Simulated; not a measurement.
# Structure of HgO

HgO in the cubic space group F4̄3m, with a = 5.196 Å. This is the relaxed structure, by PBEsol.

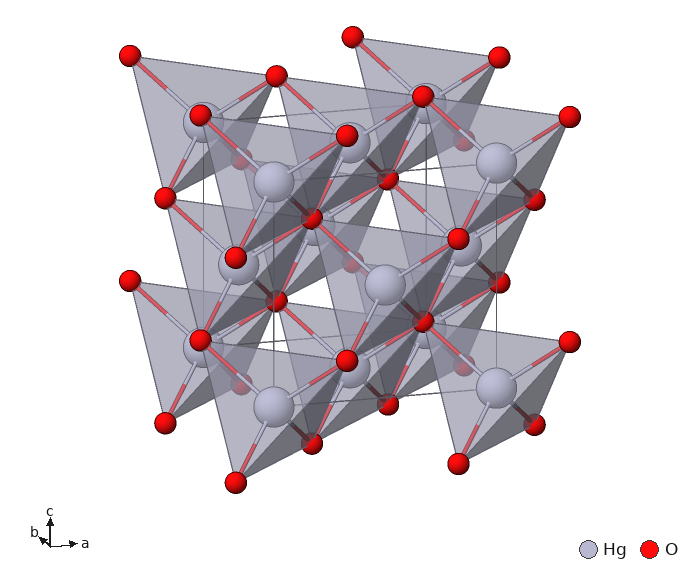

The Hg atoms sit inside the shaded polyhedra. Thin lines mark the conventional cell. Atoms beyond the cell are drawn where they complete the neighbours of those inside.

Around each Hg lie four O, at the corners of a regular tetrahedron, 2.25 Å away. The HgO₄ tetrahedra share corners with one another. Each O is bound to four Hg. The bonds link all atoms into one three-dimensional net.

With 4 formula units in a cell of 140.3 Å³ the density is 10.25 g/cm³. The structure was constructed for the calculation and doesn't come from an experiment.

Cost of the run (cell relaxation, PBEsol, HgO, 2 atoms, k-mesh 12×12×12, cutoff 420 eV): 1.1 s of wall time on 4 threads of AMD EPYC 9R45 (Zen 5), shared host.
